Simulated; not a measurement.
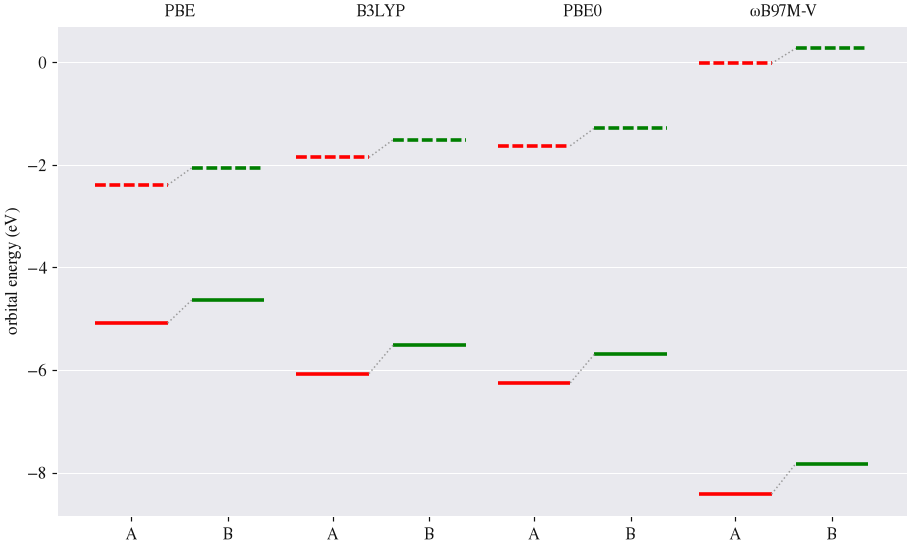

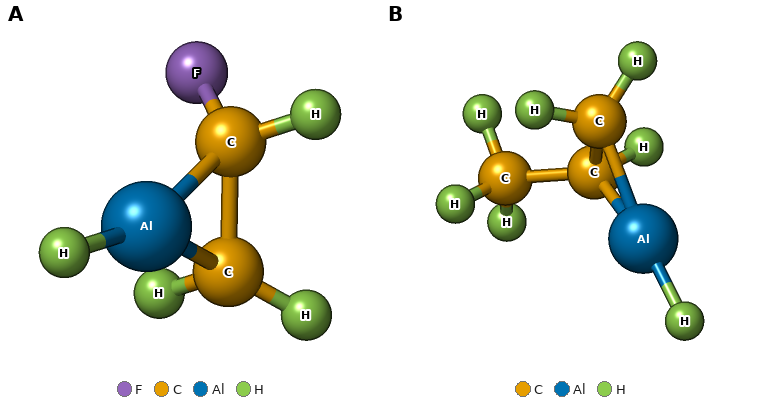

One change: A, C₂H₄AlF (SMILES F[C@@H]1[CH2][AlH]1), becomes B, C₃H₇Al (SMILES C[C@H]1[CH2][AlH]1). F on C is replaced by CH₃. HOMO (solid) and LUMO (dashed) computed in def2-TZVPP at PBE0-D4/def2-TZVP geometries, both minima by their frequencies, gas phase. Empty levels above zero depend strongly on the basis.

What does the change do to HOMO and LUMO?

PBE: the HOMO rises by 0.45 eV, the LUMO rises by 0.33 eV, and the separation goes from 2.69 to 2.58 eV. B3LYP: the HOMO rises by 0.56 eV, the LUMO rises by 0.34 eV, and the separation goes from 4.22 to 4.01 eV. PBE0: the HOMO rises by 0.56 eV, the LUMO rises by 0.34 eV, and the separation goes from 4.63 to 4.41 eV. ωB97M-V: the HOMO rises by 0.59 eV, the LUMO rises by 0.29 eV, and the separation goes from 8.40 to 8.10 eV.

Do the functionals agree on the effect?

They agree on the direction for both levels; the HOMO shift lies between 0.45 and 0.59 eV and the LUMO shift between 0.29 and 0.34 eV, while the separations themselves differ by up to 5.7 eV between functionals.
